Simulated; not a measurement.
**Nudged elastic band, with input and output: SiN3H9O (part 2 of 2)**

Continued. System: SiN3H9O. Method: RKS PBE0/6-31G*. It belongs to a series of runs on one base structure; here: band between the two ends.

Geometry of the input (Å):
```
Si -0.1887  0.2861  -0.0232
H  -0.5057  0.4044  1.4316
N  1.5132  0.3337  -0.2279
H  2.0085  -0.4424  0.2057
H  1.8648  0.5098  -1.1604
N  -0.8073  1.5172  -1.0706
H  -1.8061  1.5820  -1.2131
H  -0.3978  2.4412  -1.0144
N  -0.9220  -1.2638  -0.4100
H  -1.7835  -1.5005  0.0697
H  -1.0012  -1.5082  -1.3919
O  1.4493  -2.5068  0.7872
H  0.6005  -2.2938  0.3419
H  1.1972  -2.6455  1.7083
```

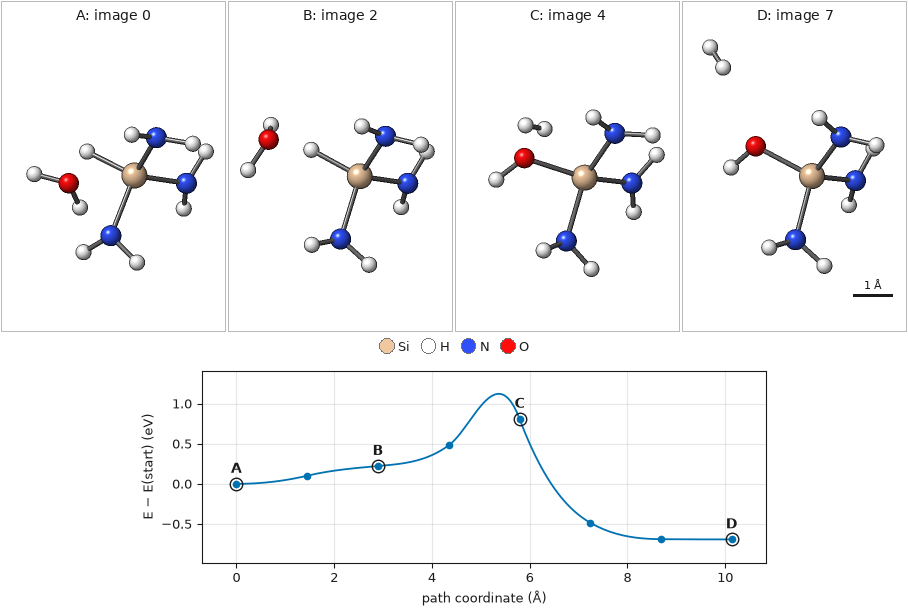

Fig. 1: Images of the last band (counted from 0; ball-and-stick, seen at an oblique angle) above the energy along the path; the line is a cubic interpolation that uses the forces. The highest image is number 4, 0.810 eV above the start and 1.502 eV above the end; the end lies 0.692 eV below the start. The path is 10.14 Å long. The band converged in 33 iterations.

```
Total energy: -14531.21862575 eV, -534.0124348827 hartree
Atom 0 at     0.152253    -0.415301    -0.253692 Å, force     0.190866    -0.448726    -0.201884 eV/Å
Atom 1 at    -0.126888     0.157943     1.900854 Å, force     0.067320     0.091725     0.791752 eV/Å
Atom 2 at     1.749310     0.077648    -0.575490 Å, force     0.102377    -0.097094    -0.184067 eV/Å
Atom 3 at     2.468690    -0.576733    -0.310935 Å, force     0.189825     0.026684    -0.126424 eV/Å
Atom 4 at     1.980712     0.670095    -1.354469 Å, force     0.103066     0.106597    -0.029012 eV/Å
Atom 5 at    -0.640368     1.126261    -0.553652 Å, force     0.084118    -0.301113     0.409940 eV/Å
Atom 6 at    -1.636174     1.244369    -0.696519 Å, force     0.095785    -0.250562     0.205862 eV/Å
Atom 7 at    -0.197776     2.029622    -0.437621 Å, force     0.137096    -0.275786     0.208115 eV/Å
Atom 8 at    -1.092751    -1.408184    -0.891846 Å, force    -0.041473    -0.109297    -0.279602 eV/Å
Atom 9 at    -0.815553    -2.369406    -1.013613 Å, force    -0.248962    -0.202867    -0.155348 eV/Å
Atom 10 at    -1.698088    -1.075799    -1.624634 Å, force    -0.069375    -0.047647    -0.220496 eV/Å
Atom 11 at     0.750361    -1.729321     0.770807 Å, force    -0.154816     0.345529    -0.517263 eV/Å
Atom 12 at     0.050051    -2.326314     1.070330 Å, force     0.008991     0.188627    -0.119786 eV/Å
Atom 13 at     0.277419    -0.491382     2.003480 Å, force    -0.464817     0.973931     0.218214 eV/Å
Dipole moment:    -0.239299     0.058089    -0.374742 e Å
this run last wrote the band of iteration 33 to [file]
```

**The last band as extended XYZ (Å, eV, eV/Å)**
```
14
Properties=species:S:1:pos:R:3:forces:R:3 image=0 energy=-14532.02818
Si   -0.1887    0.2861   -0.0232    0.0024   0.0113   0.0015
H    -0.5057    0.4044    1.4316   -0.0009  -0.0013  -0.0039
N     1.5132    0.3337   -0.2279    0.0012   0.0099   0.0139
H     2.0085   -0.4424    0.2057    0.0029  -0.0020  -0.0020
H     1.8648    0.5098   -1.1604   -0.0021  -0.0021  -0.0057
N    -0.8073    1.5172   -1.0706   -0.0006  -0.0065   0.0022
H    -1.8061    1.5820   -1.2131    0.0018   0.0008   0.0007
H    -0.3978    2.4412   -1.0144    0.0008  -0.0014  -0.0019
N    -0.9220   -1.2638   -0.4100   -0.0077  -0.0078  -0.0078
H    -1.7835   -1.5005    0.0697    0.0028   0.0027   0.0046
H    -1.0012   -1.5082   -1.3919   -0.0006   0.0005   0.0013
O     1.4493   -2.5068    0.7872   -0.0223   0.0003   0.0067
H     0.6005   -2.2938    0.3419    0.0117  -0.0049  -0.0105
H     1.1972   -2.6455    1.7083    0.0106   0.0004   0.0010
14
Properties=species:S:1:pos:R:3:forces:R:3 image=1 energy=-14531.92632
Si   -0.1684    0.1372   -0.1368    0.0027   0.0039   0.0053
H    -0.3844   -0.0054    1.3384   -0.0131   0.0128   0.0081
N     1.5247    0.2267   -0.4069   -0.0013   0.0026   0.0085
H     2.0600   -0.5452   -0.0201   -0.0021   0.0033   0.0192
H     1.8487    0.4763   -1.3326    0.0064   0.0015   0.0172
N    -0.8063    1.5570   -0.8875    0.0011  -0.0038  -0.0047
H    -1.8089    1.6766   -0.9378    0.0026  -0.0055  -0.0211
H    -0.3506    2.4392   -0.6916   -0.0038  -0.0010  -0.0118
N    -0.9643   -1.2906   -0.7419    0.0340  -0.0266   0.0126
H    -1.7530   -1.6716   -0.2375   -0.0867   0.0494   0.0531
H    -1.1135   -1.3750   -1.7409    0.0370  -0.0447   0.0165
O     1.4179   -2.3851    1.2483    0.0083  -0.0126  -0.0190
H     0.6701   -2.5086    0.6416    0.0158   0.0541  -0.0923
H     1.0493   -1.8179    1.9384   -0.0009  -0.0334   0.0084
14
Properties=species:S:1:pos:R:3:forces:R:3 image=2 energy=-14531.80566
Si   -0.1798    0.1141   -0.2144   -0.0199   0.0070  -0.0143
H    -0.3345   -0.0830    1.2640   -0.0098  -0.0124  -0.0041
N     1.5269    0.1969   -0.4660   -0.0086  -0.0003  -0.0041
H     2.0715   -0.5703   -0.0876   -0.0157   0.0021   0.0138
H     1.8537    0.4457   -1.3917   -0.0039  -0.0074   0.0034
N    -0.7960    1.5734   -0.8942   -0.0087   0.0154  -0.0015
H    -1.7983    1.7053   -0.8941    0.0007   0.0161  -0.0083
H    -0.3162    2.4359   -0.6764    0.0015   0.0104  -0.0104
N    -1.1982   -1.1086   -0.9105    0.0118   0.0113  -0.0164
H    -1.0304   -2.0714   -0.6465   -0.0369   0.0175   0.0196
H    -1.3441   -1.0530   -1.9117    0.0161  -0.0010  -0.0150
O     1.2910   -2.2905    1.4795    0.0255  -0.0277   0.0150
H     0.5227   -2.8746    1.4479    0.0342  -0.0268   0.0183
H     0.9528   -1.5063    1.9345    0.0136  -0.0043   0.0042
14
Properties=species:S:1:pos:R:3:forces:R:3 image=3 energy=-14531.54690
Si   -0.0127   -0.0326   -0.1242   -0.0729   0.1694   0.0516
H    -0.2209    0.1698    1.3631   -0.0324  -0.0025  -0.2290
N     1.6655    0.1119   -0.4942   -0.0420   0.0171   0.0274
H     2.3237   -0.6094   -0.2370   -0.0636  -0.0136   0.0224
H     1.9047    0.5555   -1.3714   -0.0351  -0.0451  -0.0095
N    -0.7052    1.3555   -0.9136   -0.0314   0.1003  -0.1383
H    -1.7136    1.4193   -0.8344   -0.0337   0.0780  -0.0471
H    -0.3064    2.2277   -0.5850   -0.0479   0.0851  -0.0535
N    -1.0242   -1.3390   -0.7193    0.0289   0.0358   0.0728
H    -0.5858   -2.2254   -0.9393    0.0948   0.0660   0.0276
H    -1.5835   -1.0613   -1.5210    0.0435   0.0126   0.0487
O     0.8436   -1.9739    1.2849    0.0445  -0.1116   0.2135
H    -0.0089   -2.4269    1.2094   -0.0198  -0.0482   0.0526
H     0.6450   -1.2577    1.9151    0.1671  -0.3433  -0.0391
14
Properties=species:S:1:pos:R:3:forces:R:3 image=4 energy=-14531.21860
Si    0.1523   -0.4153   -0.2537    0.1909  -0.4487  -0.2019
H    -0.1269    0.1579    1.9009    0.0673   0.0917   0.7918
N     1.7493    0.0776   -0.5755    0.1024  -0.0971  -0.1841
H     2.4687   -0.5767   -0.3109    0.1898   0.0267  -0.1264
H     1.9807    0.6701   -1.3545    0.1031   0.1066  -0.0290
N    -0.6404    1.1263   -0.5537    0.0841  -0.3011   0.4099
H    -1.6362    1.2444   -0.6965    0.0958  -0.2506   0.2059
H    -0.1978    2.0296   -0.4376    0.1371  -0.2758   0.2081
N    -1.0928   -1.4082   -0.8918   -0.0415  -0.1093  -0.2796
H    -0.8156   -2.3694   -1.0136   -0.2490  -0.2029  -0.1553
H    -1.6981   -1.0758   -1.6246   -0.0694  -0.0476  -0.2205
O     0.7504   -1.7293    0.7708   -0.1548   0.3455  -0.5173
H     0.0501   -2.3263    1.0703    0.0090   0.1886  -0.1198
H     0.2774   -0.4914    2.0035   -0.4648   0.9739   0.2182
14
Properties=species:S:1:pos:R:3:forces:R:3 image=5 energy=-14532.51301
Si    0.1829   -0.5078   -0.4456    0.0101  -0.0271  -0.0520
H    -0.1225    0.3470    2.6819   -0.0150   0.0777   0.2071
N     1.7544   -0.1037   -0.9781    0.0030  -0.0494  -0.1039
H     2.5543   -0.6156   -0.6412    0.0254  -0.0054  -0.0706
H     1.9782    0.6901   -1.5538    0.0049  -0.0039  -0.0545
N    -0.6085    1.0114   -0.3340    0.0055  -0.0386   0.0347
H    -1.6103    1.0991   -0.2521    0.0050  -0.0521   0.0889
H    -0.1231    1.8465   -0.0434    0.0146  -0.0543   0.0763
N    -1.0419   -1.4402   -1.2305    0.0223  -0.0228  -0.0884
H    -0.8851   -2.4230   -1.4014   -0.0060  -0.0295  -0.0879
H    -1.6041   -1.0235   -1.9580    0.0385  -0.0103  -0.0961
O     0.6266   -1.5632    0.7805   -0.0339   0.0591   0.0262
H    -0.0928   -2.1561    1.0274   -0.0419   0.0615   0.0128
H     0.2131   -0.2475    2.3815   -0.0324   0.0951   0.1076
14
Properties=species:S:1:pos:R:3:forces:R:3 image=6 energy=-14532.71738
Si    0.1511   -0.4693   -0.5573   -0.0002   0.0000  -0.0005
H     0.1137    0.0527    3.6541    0.0005  -0.0010   0.0045
N     1.7282   -0.0680   -1.1021    0.0001   0.0006  -0.0005
H     2.4865   -0.7200   -0.9660   -0.0003  -0.0007  -0.0013
H     1.8634    0.5168   -1.9129   -0.0005  -0.0011  -0.0019
N    -0.6516    1.0382   -0.3792   -0.0002   0.0001  -0.0006
H    -1.6378    1.0597   -0.1608   -0.0001  -0.0003   0.0000
H    -0.1551    1.7957    0.0686   -0.0002  -0.0002   0.0000
N    -0.9956   -1.3980   -1.4681    0.0004  -0.0001  -0.0009
H    -0.7664   -2.3560   -1.6989    0.0008   0.0000  -0.0010
H    -1.4414   -0.9464   -2.2562    0.0009  -0.0001  -0.0013
O     0.5025   -1.4276    0.7631   -0.0006   0.0009   0.0001
H    -0.2673   -1.9277    1.0585   -0.0006   0.0013   0.0006
H     0.2910   -0.2366    2.9904   -0.0001   0.0005   0.0029
14
Properties=species:S:1:pos:R:3:forces:R:3 image=7 energy=-14532.72035
Si    0.0404   -0.3702   -0.5936   -0.0031  -0.0011   0.0004
H     0.7741   -0.5521    3.9876   -0.0013  -0.0021  -0.0084
N     1.6683   -0.0033   -0.9939    0.0090   0.0006  -0.0004
H     2.4057   -0.6345   -0.7165   -0.0041   0.0031  -0.0022
H     1.8925    0.5031   -1.8372   -0.0013  -0.0026   0.0036
N    -0.7752    1.1399   -0.6346   -0.0052   0.0088  -0.0003
H    -1.7795    1.1757   -0.5311    0.0025  -0.0037  -0.0010
H    -0.3276    1.9391   -0.2085    0.0018  -0.0015  -0.0009
N    -0.9973   -1.3838   -1.5430   -0.0034  -0.0051  -0.0055
H    -0.7446   -2.3564   -1.6607   -0.0018   0.0050  -0.0003
H    -1.3523   -1.0075   -2.4127    0.0038  -0.0022   0.0073
O     0.2436   -1.2106    0.8340    0.0028  -0.0014   0.0021
H    -0.5581   -1.6792    1.0940   -0.0015   0.0002  -0.0021
H     0.7313   -0.6467    3.2492    0.0017   0.0020   0.0079
```

**Key numbers**

- outcome: converged
- highest image above the start: 0.810 eV
- highest image above the end: 1.502 eV
- wall time: 3.6 min (CPU time 6.8 min)
- peak memory: 0.24 GiB

Whether the highest image is a saddle point, and of what order, was not checked.

Hardware used: 2 threads of AMD EPYC 9R45 (Zen 5). The host was shared with other jobs. The program was a development build.
